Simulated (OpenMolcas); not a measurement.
**Single-point calculation, with input and output: CHNS**

System: CHNS (isothiocyanic acid).
Method: HF/def2-TZVP, RHF (OpenMolcas 26.06).

A bond length was changed on purpose from its optimised value.

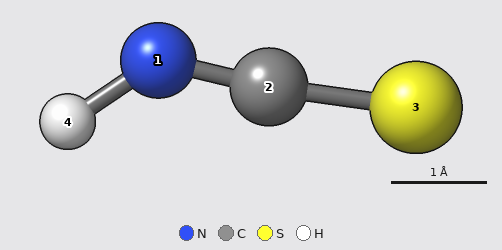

Fig. 1: The input geometry (ball-and-stick view, seen on its broad side; atoms are numbered from 1 in the order of the input).

The input:
```
* CHNS Hartree-Fock
>>> EXPORT MOLCAS_PRINT=2

&GATEWAY
 BASLIB=$CurrDir
 COORD
 4
 bohr
 N     -0.19786944     1.14996827    -0.84271770
 C      0.85342299    -0.43898905     0.37795089
 S      2.47221908    -2.38729668     1.89851902
 H     -2.30370843     1.52825931    -1.26751490
 BASIS=def2-TZVP
 GROUP=NoSym

&SEWARD

&SCF
 PRORBITALS=0
```

Launched with:
```bash
export MOLCAS_MEM=1860
pymolcas step1.input > step1.log
```

The program's output:
```
--- Start Module: gateway ---

                                              &GATEWAY

                       available to each process: 1.9 GB of memory, 1 thread

 Basis Set     1 Label: N.DEF2-TZVP
 Basis set is read from library:.
 basistype.tbl is not found

 Basis Set     2 Label: C.DEF2-TZVP
 Basis set is read from library:.
 basistype.tbl is not found

 Basis Set     3 Label: S.DEF2-TZVP
 Basis set is read from library:.
 basistype.tbl is not found

 Basis Set     4 Label: H.DEF2-TZVP
 Basis set is read from library:.
 basistype.tbl is not found

++    Symmetry information:
      ---------------------

                    Character Table for C1

                             E
                    a        1  x, y, xy, Rz, z, xz, Ry, yz, Rx, I
--

++    Basis set information:
      ----------------------

      Basis set label: N.DEF2-TZVP.........

      Electronic valence basis set:
      ------------------
      Associated Effective Charge   7.000000 au
      Associated Actual Charge      7.000000 au
      Nuclear Model: Point charge

      Shell  nPrim  nBasis  Cartesian Spherical Contaminant
         s      11       5        X
         p       6       3        X
         d       2       2                 X
         f       1       1                 X

      Basis set label: C.DEF2-TZVP.........

      Electronic valence basis set:
      ------------------
      Associated Effective Charge   6.000000 au
      Associated Actual Charge      6.000000 au
      Nuclear Model: Point charge

      Shell  nPrim  nBasis  Cartesian Spherical Contaminant
         s      11       5        X
         p       6       3        X
         d       2       2                 X
         f       1       1                 X

      Basis set label: S.DEF2-TZVP.........

      Electronic valence basis set:
      ------------------
      Associated Effective Charge  16.000000 au
      Associated Actual Charge     16.000000 au
      Nuclear Model: Point charge

      Shell  nPrim  nBasis  Cartesian Spherical Contaminant
         s      14       5        X
         p       9       5        X
         d       3       2                 X
         f       1       1                 X

      Basis set label: H.DEF2-TZVP.........

      Electronic valence basis set:
      ------------------
      Associated Effective Charge   1.000000 au
      Associated Actual Charge      1.000000 au
      Nuclear Model: Point charge

      Shell  nPrim  nBasis  Cartesian Spherical Contaminant
         s       5       3        X
         p       1       1        X
--

++    Molecular structure info:
      -------------------------

                    ************************************************
                    **** Cartesian Coordinates / bohr, angstrom ****
                    ************************************************

     Center  Label                x              y              z                     x              y              z
        1      N1              -0.197869       1.149968      -0.842718             -0.104708       0.608537      -0.445947
        2      C2               0.853423      -0.438989       0.377951              0.451612      -0.232303       0.200003
        3      S3               2.472219      -2.387297       1.898519              1.308242      -1.263303       1.004653
        4      H4              -2.303708       1.528259      -1.267515             -1.219070       0.808720      -0.670740

                    ***************************************
                    *    InterNuclear Distances / bohr    *
                    ***************************************

               1 N1            2 C2            3 S3            4 H4
    1 N1       0.000000
    2 C2       2.262749        0.000000
    3 S3       5.211141        2.954409        0.000000
    4 H4       2.181310        4.067567        6.940089        0.000000

                    *******************************************
                    *    InterNuclear Distances / angstrom    *
                    *******************************************

               1 N1            2 C2            3 S3            4 H4
    1 N1       0.000000
    2 C2       1.197395        0.000000
    3 S3       2.757617        1.563406        0.000000
    4 H4       1.154300        2.152464        3.672537        0.000000

                    **************************************
                    *    Valence Bond Angles / degree    *
                    **************************************
                          Atom centers                 Phi
                      2 C2       1 N1       4 H4       132.48
                      1 N1       2 C2       3 S3       174.45

           ***************************************************************
           *              Valence Dihedral Angles / degree               *
           ***************************************************************
                    Atom centers                       Phi1     Phi2     Theta
           3 S3       2 C2       1 N1       4 H4        174.45   132.48   180.00
--

            Nuclear Potential Energy             79.53732675 au

--- Stop Module: gateway /rc=_RC_ALL_IS_WELL_ ---

--- Start Module: seward ---

                                              &SEWARD

                       available to each process: 1.9 GB of memory, 1 thread

               SEWARD will generate:
                  Multipole Moment integrals up to order  2
                  Kinetic Energy integrals
                  Nuclear Attraction integrals (point charge)
                  One-Electron Hamiltonian integrals
                  Velocity integrals
                  Orbital angular momentum around (  1.4274  -1.0842   0.8843 )
                  Velocity quadrupole around (  1.4274  -1.0842   0.8843 )
                  Two-Electron Repulsion integrals

                   Integrals are discarded if absolute value <: 1.00E-14
                   Integral cutoff threshold is set to       <: 1.00E-16

            Nuclear Potential Energy             79.53732675 au

      Basis set specifications :
      Symmetry species         a
      Basis functions          105

--- Stop Module: seward /rc=_RC_ALL_IS_WELL_ ---
--- Module seward spent 3 seconds ---

--- Start Module: scf ---

                                                &SCF

                       available to each process: 1.9 GB of memory, 1 thread

++    Input section:
      --------------

      Header of the integral files:

      Cartesian coordinates in angstrom:
      -----------------------------------------------------
      No.  Label        X            Y            Z
      -----------------------------------------------------
       1   N1        -0.10470800   0.60853700  -0.44594700
       2   C2         0.45161200  -0.23230300   0.20000300
       3   S3         1.30824200  -1.26330300   1.00465300
       4   H4        -1.21907000   0.80872000  -0.67074000
      -----------------------------------------------------
      Nuclear repulsion energy =   79.53732675
--

++    Orbital specifications:
      -----------------------

      Symmetry species               1
                                     a
      Frozen orbitals                0
      Occupied orbitals             15
      Secondary orbitals            90
      Deleted orbitals               0
      Total number of orbitals     105
      Number of basis functions    105
--

      Molecular charge                           0.000

++    Optimization specifications:
      ----------------------------

      SCF Algorithm: Conventional
      Minimized density differences are used
      Number of density matrices in core                 5
      Maximum number of NDDO SCF iterations            400
      Maximum number of HF SCF iterations              400
      Threshold for SCF energy change             1.00E-09
      Threshold for density matrix                1.00E-04
      Threshold for Fock matrix                   1.50E-04
      Threshold for linear dependence             1.00E-09
      Threshold at which DIIS is turned on        1.50E-01
      Maximum depth in the DIIS procedure                5
      Maximum depth in the BFGS Hessian update          30
      Threshold at which QNR/C2DIIS is turned on  7.50E-02
      Threshold for Norm(delta) (QNR/C2DIIS)      1.00E-03
      All orbitals punched on: SCFORB
--

      Input vectors read from INPORB
      Orbital file label: *Guess orbitals

++ Convergence information
                                   SCF        iterations: Energy and convergence statistics

Iter     Tot. SCF        One-elec.       Two-elec.     Energy      Max Dij or  Max Fij      DNorm      TNorm      AccCon     Time
         Energy          Energy          Energy        Change      Delta Norm                                                in Sec.
   1  -490.006114336  -830.232286491   260.688845403   0.00E+00    4.34E-01*   1.65E-01*    5.99E+00   1.68E+02   None         0.
   2  -490.259715496  -834.461236581   264.664194333  -2.54E-01*   3.62E-01*   1.21E-01*    1.43E+00   1.69E+02   EDIIS        0.
   3  -490.348071586  -832.613475039   262.728076702  -8.84E-02*   9.45E-02*   6.41E-02*    8.10E-01   1.68E+02   EDIIS        0.
   4  -490.436519258  -833.098103999   263.124257990  -8.84E-02*   2.03E-02*   1.20E-02*    1.70E-01   1.68E+02   c2DIIS       0.
   5  -490.442426177  -833.142853057   263.163100130  -5.91E-03*   1.51E-02*   5.68E-03*    6.57E-02   1.68E+02   QNRc2DIIS    0.
   6  -490.442747895  -833.101500002   263.121425357  -3.22E-04*   1.10E-02*   2.56E-03*    2.52E-02   1.68E+02   QNRc2DIIS    0.
   7  -490.442897711  -833.100783546   263.120559085  -1.50E-04*   3.36E-03*   7.23E-04*    1.15E-02   1.68E+02   QNRc2DIIS    0.
   8  -490.442910565  -833.116800718   263.136563402  -1.29E-05*   2.90E-03*   3.06E-04*    4.83E-03   1.68E+02   QNRc2DIIS    0.
   9  -490.442915038  -833.113228555   263.132986766  -4.47E-06*   7.67E-04    2.33E-04*    2.60E-03   1.68E+02   QNRc2DIIS    0.
  10  -490.442915942  -833.111495604   263.131252911  -9.04E-07*   3.42E-04    7.08E-05     5.65E-04   1.68E+02   QNRc2DIIS    0.
  11  -490.442916078  -833.113621612   263.133378783  -1.37E-07*   1.12E-04    3.15E-05     3.20E-04   1.68E+02   QNRc2DIIS    0.
  12  -490.442916092  -833.112363534   263.132120691  -1.34E-08*   2.29E-05    6.03E-06     1.32E-04   1.68E+02   QNRc2DIIS    0.
  13  -490.442916093  -833.112476260   263.132233417  -9.76E-10    9.22E-06    2.12E-06     3.06E-05   1.68E+02   QNRc2DIIS    0.

       Convergence after  13 Iterations
--

 *****************************************************************************************************************************
 *                                             SCF/KS-DFT Program, Final results                                             *
 *                                                       Final Results                                                       *
 *****************************************************************************************************************************

::    Total SCF energy                               -490.4429160928
      One-electron energy                            -833.1124762604
      Two-electron energy                             263.1322334168
      Nuclear repulsion energy                         79.5373267508
      Kinetic energy (interpolated)                   490.1384935194
      Virial theorem                                    1.0006210950
      Total spin, S(S+1)                                0.0000000000
      Total spin, S                                     0.0000000000
      Max non-diagonal density matrix element           0.0000070390
      Max non-diagonal Fock matrix element              0.0000036405

      No orbitals printed

++    Molecular charges:
      ------------------

      Mulliken charges per centre
      ---------------------------

                N1      C2      S3      H4
      Total    7.4764  5.7512 16.1317  0.6407

      N-E     -0.4764  0.2488 -0.1317  0.3593

      Total electronic charge=   30.000000

      Total            charge=   -0.000000
--

++    Molecular properties:
      ---------------------

      Charge (e):
                      =   -0.0000
      Dipole Moment (debye):
      Origin of the operator (angstrom)=    0.7553   -0.5738    0.4679
                   X= -2.3775E+00               Y=  6.6444E-01               Z= -6.5058E-01           Total=  2.5529E+00
      Quadrupole Moment (debye*angstrom):
      Origin of the operator (angstrom)=    0.7553   -0.5738    0.4679
                  XX= -1.9034E+01              XY= -3.2486E+00              XZ=  2.8380E+00              YY= -2.5137E+01
                  YZ= -7.9760E-01              ZZ= -2.5138E+01
      In traceless form (debye*angstrom)
                  XX=  6.1034E+00              XY= -4.8730E+00              XZ=  4.2571E+00              YY= -3.0507E+00
                  YZ= -1.1964E+00              ZZ= -3.0527E+00
--

--- Stop Module: scf /rc=_RC_ALL_IS_WELL_ ---
--- Module scf spent 6 seconds ---

.##################.
.# Happy landing! #.
.##################.

    Timing: Wall=10.22 User=8.20 System=2.01
```

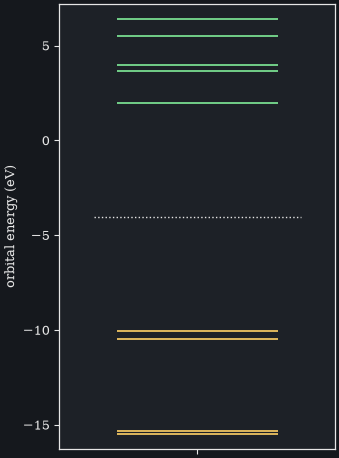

Fig. 2: Orbital energies near the frontier; the dotted line parts filled from empty levels, and levels within 0.02 eV of each other stand side by side. Highest filled −10.07 eV, lowest empty 2.00 eV, 12.07 eV apart.

Results in brief:

```json
{"quantity": "outcome", "value": "converged"}
{"quantity": "total energy", "value": "−490.442916 hartree"}
{"quantity": "basis functions", "value": "105"}
{"quantity": "HOMO", "value": "−10.07 eV"}
{"quantity": "LUMO", "value": "2.00 eV"}
{"quantity": "dipole moment", "value": "2.55 debye"}
{"quantity": "hardware", "value": "1 thread of Arm Neoverse V1, 24 GiB of memory available, shared host"}
{"quantity": "wall time", "value": "11 s"}
{"quantity": "peak memory", "value": "0.6 GiB"}
```
